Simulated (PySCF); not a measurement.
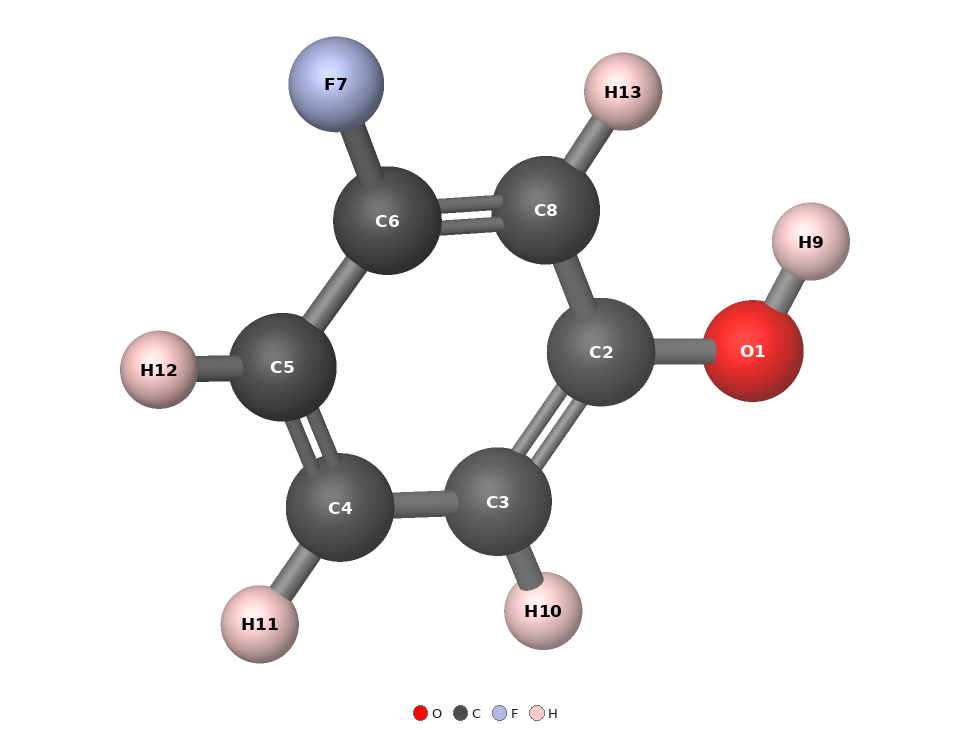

Atoms carry their numbers in the input. The computed structure is the end point of a PBE0-D3(BJ)/def2-SVP optimisation. No frequency run is at hand to confirm it as a minimum.

Describe the coordination of atom 3.

Answer. C3 has 3 neighbours (C2 at 1.40, C4 at 1.39, H10 at 1.09 Å); the arrangement is trigonal planar.

Describe the coordination of atom 8.

Answer. C8 has 3 neighbours (C2 at 1.40, C6 at 1.39, H13 at 1.09 Å); the arrangement is trigonal planar.

Describe the coordination of atom 4.

Answer. C4 has 3 neighbours (C3 at 1.39, C5 at 1.40, H11 at 1.09 Å); the arrangement is trigonal planar.

Describe the coordination of atom 2.

Answer. C2 has 3 neighbours (O1 at 1.35, C3 at 1.40, C8 at 1.40 Å); the arrangement is trigonal planar.

What is the dihedral angle C3–C4–C5–C6?

Answer. 0° in size, that is syn (eclipsed).

Time and hardware: the PBE0-D3(BJ)/def2-SVP geometry optimisation behind this (13 atoms in its input) took 36 s (wall time) on one thread (processor not recorded).
